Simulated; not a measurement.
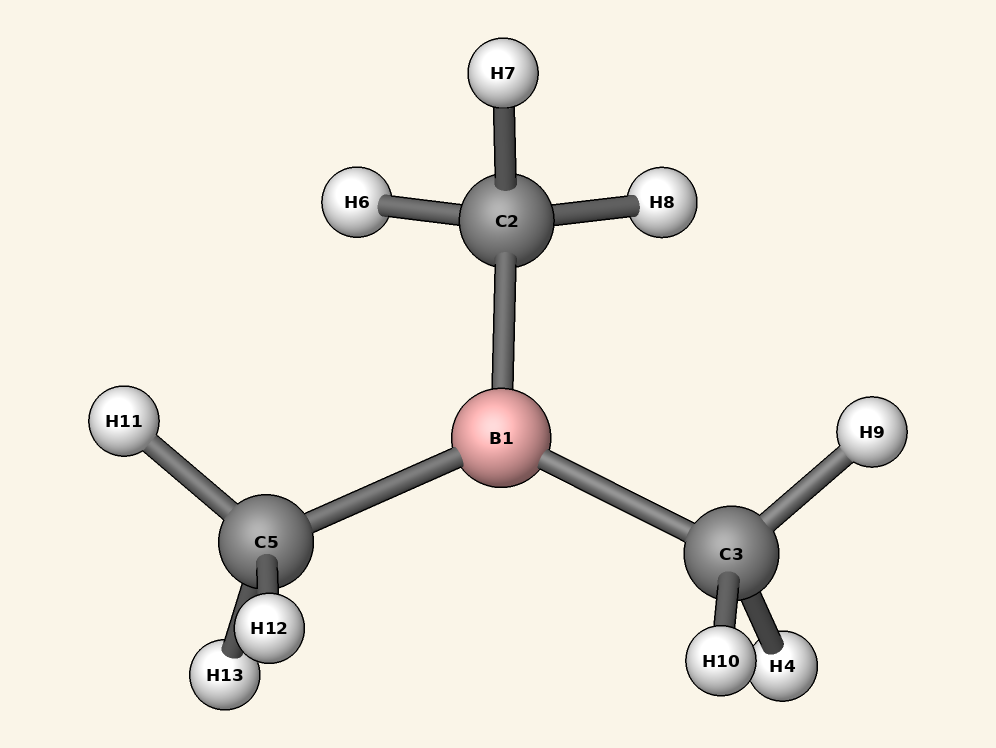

The questions are on Mulliken charges. The geometry was computed by an optimisation with PBE0-D4/def2-TZVP. Properties computed with RKS PBE0-D4/def2-TZVP.

Give the Mulliken charges atom by atom.

| atom | value (e) |
| --- | --- |
| B1 | 0.15 |
| C2 | −0.45 |
| C3 | −0.45 |
| H4 | 0.14 |
| C5 | −0.45 |
| H6 | 0.13 |
| H7 | 0.14 |
| H8 | 0.13 |
| H9 | 0.13 |
| H10 | 0.13 |
| H11 | 0.13 |
| H12 | 0.13 |
| H13 | 0.14 |

Mulliken values depend strongly on the basis set and can even reverse the polarity of a bond.

Run time: a run of the PBE0-D4/def2-TZVP vibrational analysis behind this (13 atoms in its input) took 2.1 min (wall time) on 4 threads of Arm Neoverse V1. The host was shared with other jobs. The program was a development build.
